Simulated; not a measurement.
```sh
dft run in.yaml --threads 4 --pin off --events-out ev --progress --plain --max-ram 66560MiB --backend cuda --devices 0, --max-vram 37GiB
```

```yaml
crystal:
  periodic: [false, false, false]
  atoms:
    - {symbol: Si, position_ang: [-0.359821, -0.088311, -0.685834]}
    - {symbol: Si, position_ang: [1.898053, -0.402071, -0.162663]}
    - {symbol: Si, position_ang: [-1.592786, -0.339081, 1.285795]}
    - {symbol: Si, position_ang: [-0.998749, -1.795449, -2.151524]}
    - {symbol: C, position_ang: [-0.649464, 1.611720, -1.456759]}
    - {symbol: H, position_ang: [2.100282, -1.747348, 0.440402]}
    - {symbol: H, position_ang: [2.744108, -0.301319, -1.384321]}
    - {symbol: H, position_ang: [2.364938, 0.625144, 0.809863]}
    - {symbol: H, position_ang: [-3.051263, -0.191572, 1.020694]}
    - {symbol: H, position_ang: [-1.354152, -1.687065, 1.869372]}
    - {symbol: H, position_ang: [-1.198736, 0.686542, 2.291722]}
    - {symbol: H, position_ang: [-2.445737, -1.689991, -2.489419]}
    - {symbol: H, position_ang: [-0.756999, -3.123424, -1.524991]}
    - {symbol: H, position_ang: [-0.220562, -1.723844, -3.419772]}
    - {symbol: H, position_ang: [-1.705414, 1.750325, -1.698711]}
    - {symbol: H, position_ang: [-0.070913, 1.721433, -2.376584]}
    - {symbol: H, position_ang: [-0.349683, 2.404157, -0.767664]}
basis:
  gaussian: {orbitals: def2-TZVPP}
hamiltonian: {xc: {name: B2PLYP}}
```

Describe the molecule in this file.

Formula CH₁₂Si₄. The point group is C3v. Coordination: 4 Si tetrahedral; 1 C tetrahedral.

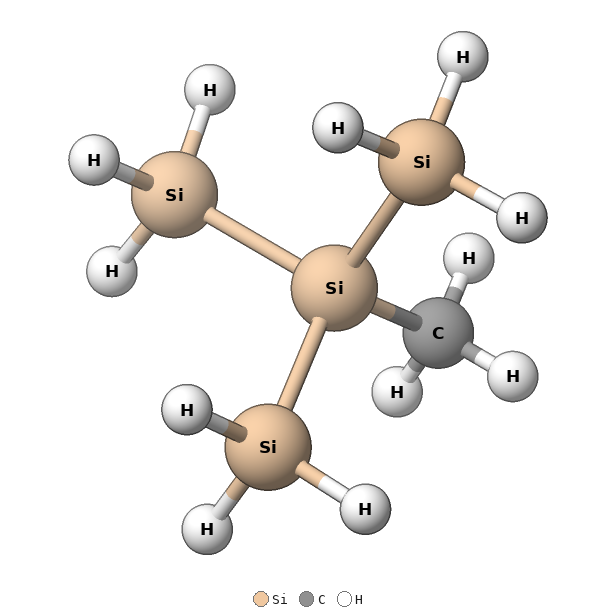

Timing: the calculation behind this (17 atoms in its input) took 12 s on one NVIDIA H100 GPU, with 4 threads of AMD EPYC 7R13. The host and GPU were shared, so the time is rough. The program was a development build.
